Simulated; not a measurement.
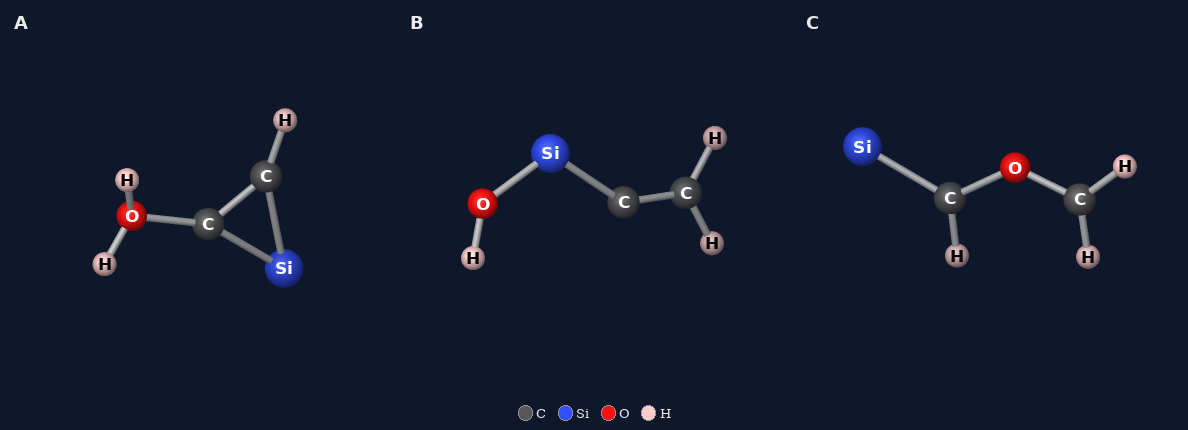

3 stationary structures of one formula. Charge +1, singlet. Geometries: PBE0-D4/def2-TZVP. Electronic energies: RHF-CCSD(T) (frozen core)/def2-TZVPP, without zero-point energy. No frequency run is at hand to confirm each as a minimum. Each is one conformer, not always the lowest.

Question: Which structure is the most stable?

Answer: B is lowest (Cs); A lies 100.1 kJ/mol above it (C1), C lies 157.1 kJ/mol above it (Cs).

Run times: 3 timed runs behind this (CCSD(T)/def2-TZVPP; inputs of 7 atoms) took 39 to 47 s of wall time each, on 2 threads of Arm Neoverse V1. The hosts were shared, and the program was a development build.
